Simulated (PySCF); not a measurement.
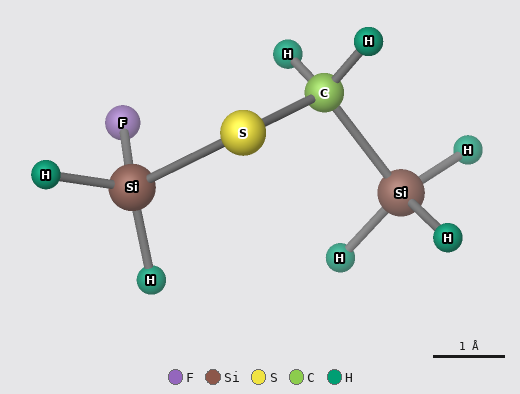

Starting structure of CH$_{7}$FSSi$_{2}$. Style: ball-and-stick. Shown at a tilt.

The start comes from GFN2-xTB. Its atoms were then displaced at random by about 0.01 Å.

Computed with PBE0-D3(BJ)/def2-SVP geometry optimisation, gas phase (PySCF 2.14.0, density-fitted response routines).

```xyz
12

F     1.8556   -1.5950    0.5298
Si    2.1050   -0.2128   -0.2912
S     0.8521    1.3043    0.5437
C    -0.6065    0.3667    0.9953
Si   -1.7871    0.0674   -0.5054
H     3.4752    0.1738   -0.0267
H     1.7598   -0.5513   -1.6515
H    -1.1113    0.9832    1.7491
H    -0.3249   -0.5545    1.4953
H    -2.1178    1.3677   -1.0720
H    -1.0929   -0.7654   -1.4630
H    -2.9677   -0.6125    0.0153
```

Question: Predict the outcome.

Answer: The atom that moves furthest after the best rigid fit is F1 (0.77 Å). By element the largest moves are F 0.77 Å, H 0.67 Å, Si 0.15 Å, C 0.11 Å, S 0.08 Å. Some distances before and after: S3–C4 1.792 → 1.840 Å, Si2–H7 1.444 → 1.486 Å, C4–Si5 1.933 → 1.892 Å, Si5–H12 1.459 → 1.496 Å. Among the angles between lasting bonds that change: H6–Si2–H7 117.4° → 113.2°, F1–Si2–H6 106.2° → 109.6°, C4–Si5–H12 106.8° → 109.9°. Among other motions, groups turn about Si2–S3 by about 30°. After 7 geometry steps the energy has fallen by 4.77 kcal/mol.

The structure at the end:

```xyz
12

F     2.4313   -1.3918    0.9946
Si    2.1294   -0.2887   -0.1624
S     0.8741    1.2441    0.5881
C    -0.6453    0.2741    0.9549
Si   -1.8015    0.1942   -0.5411
H     3.3950    0.3822   -0.5540
H     1.4986   -1.0462   -1.2749
H    -1.1400    0.8009    1.7855
H    -0.3771   -0.7225    1.3384
H    -2.1684    1.5817   -0.9477
H    -1.1157   -0.4907   -1.6759
H    -3.0409   -0.5657   -0.1869
```

After the run, drawn alike:

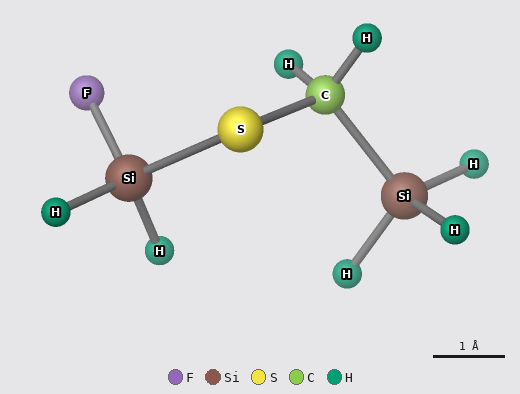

Timing: the PBE0-D3(BJ)/def2-SVP geometry optimisation behind this (12 atoms in its input) took 41 s on one thread of Arm Neoverse V1, with a peak memory of 0.48 GiB. The host was shared with other jobs.
